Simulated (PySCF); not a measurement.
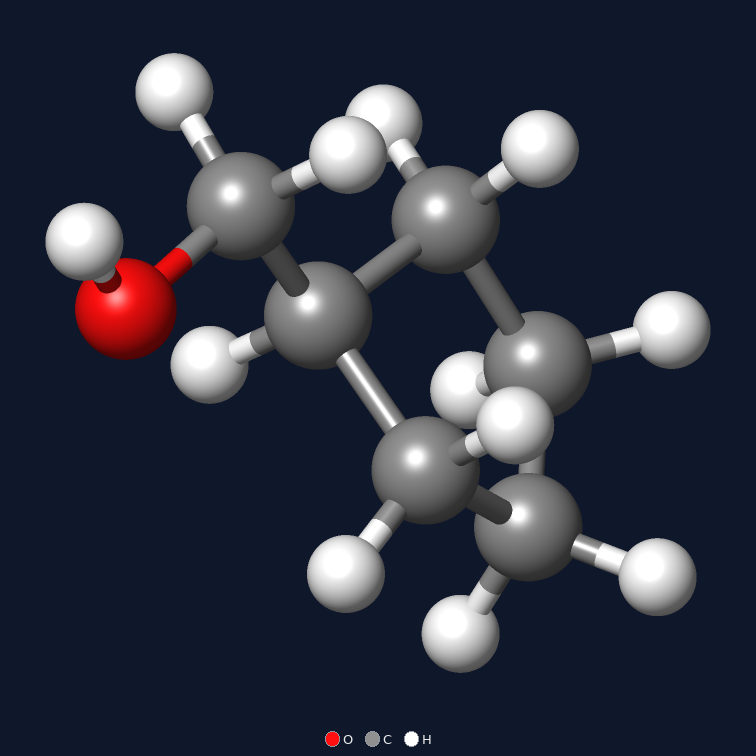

The picture comes from a calculation with PySCF.

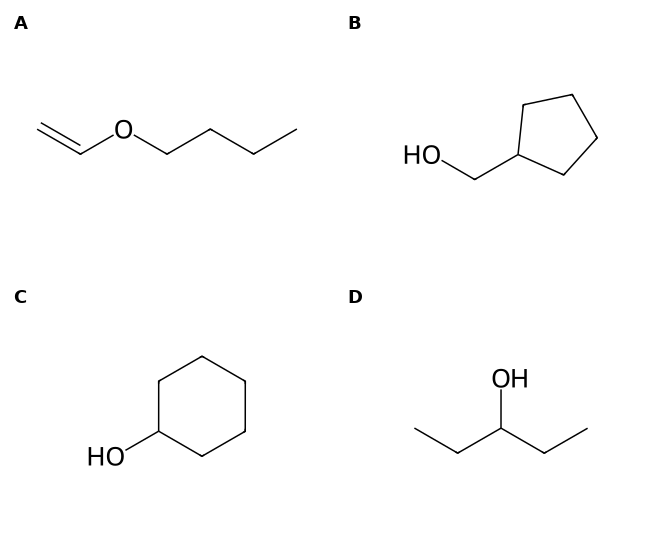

Question: The first picture shows one of the molecules drawn in the second. Which?

Answer: B, `OCC1CCCC1`.

Run times: 4 timed runs behind this (inputs of 18 to 19 atoms) took 45 s to 2 min of wall time each, on one thread (processor not recorded).
